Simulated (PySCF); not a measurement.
C4H4SSi

Input

```
{"job": {"kind": "nmr", "xc": "PBE0", "basis": "pcSseg-1"}, "charge": 0, "multiplicity": 1}
C      2.952209     0.135219    -0.057574
C      1.754287     0.073687     0.033081
C      0.361253    -0.009190     0.091466
C     -0.475129     0.154400     1.142838
Si    -2.097238    -0.142284     0.266917
S     -0.607372    -0.381061    -1.357262
H      3.998199     0.194043    -0.113347
H     -0.159766     0.386886     2.145906
H     -2.775102    -1.410297     0.482494
H     -2.942458     1.003251    -0.028284
```

Run with:

```sh
OMP_NUM_THREADS=1 python probes_run.py task.json out
```

Geometry: GFN2-xTB.

The calculation used PBE0/pcSseg-1, SCF density, gas phase, non-relativistic (PySCF 2.14.0).

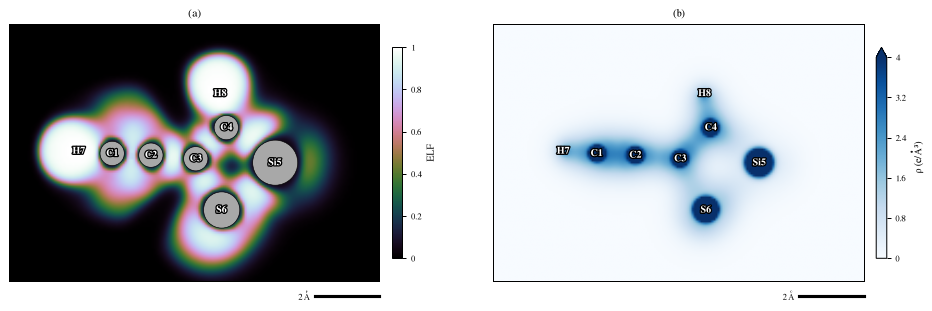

Figure 1. (a) ELF; (b) total electron density on the plane of atoms Si5, C4 and H8. Grey discs cover the atomic cores in the ELF map.

### What does the map show?

The section cuts through C, Si, S and H sites. C–C (1.20 Å): ρ is about 2.7 e/Å³ halfway; the ELF peaks at about 0.85 between the atoms (a multiple bond). C–S (1.78 Å): the density is about 1.3 e/Å³ at the midpoint; the ELF peaks at about 0.90 between the atoms (a covalent bond). C–Si (1.87 Å): ρ at the midpoint is about 0.93 e/Å³; the ELF peaks at about 0.95 between the atoms; localised, covalent bonding. Si–S (2.22 Å): ρ is about 0.74 e/Å³ halfway; the ELF peaks at about 0.90 between the atoms: localised, covalent bonding. C–H (1.05 Å): ρ is about 2.1 e/Å³ halfway; the ELF climbs to about 1 towards the hydrogen, as it does in any bond to H (an ordinary covalent bond to hydrogen). The ELF also peaks beside S6, away from the bonds: lone-pair regions.

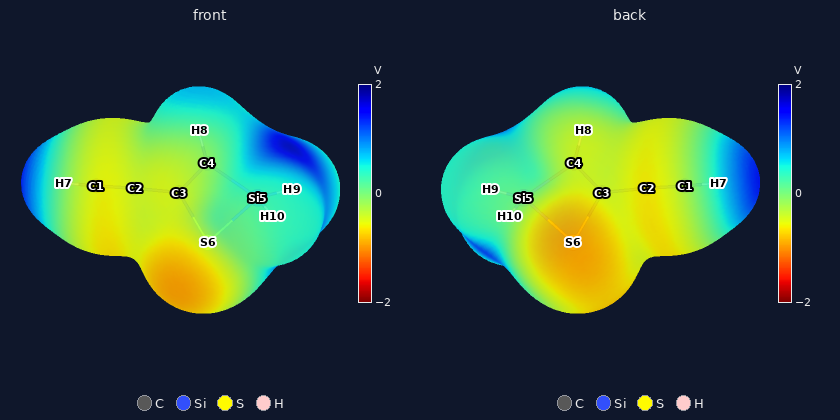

Figure 2. The electrostatic potential painted on the density surface at 0.001 e/bohr³, seen from the front and from behind; red is negative and blue positive.

### Where is the surface potential most negative and most positive?

The most negative region (about −1.0 V) lies over S6, the most positive (about +1.6 V) over Si5.

### What dipole moment does the calculation give?

Its dipole moment is 1.90 D.

Timing: the PBE0/pcSseg-1 NMR shielding run behind this (10 atoms in its input) took 33 s (wall time) on one thread of Arm Neoverse N1, with a peak memory of 0.67 GiB. The host was shared with other jobs.
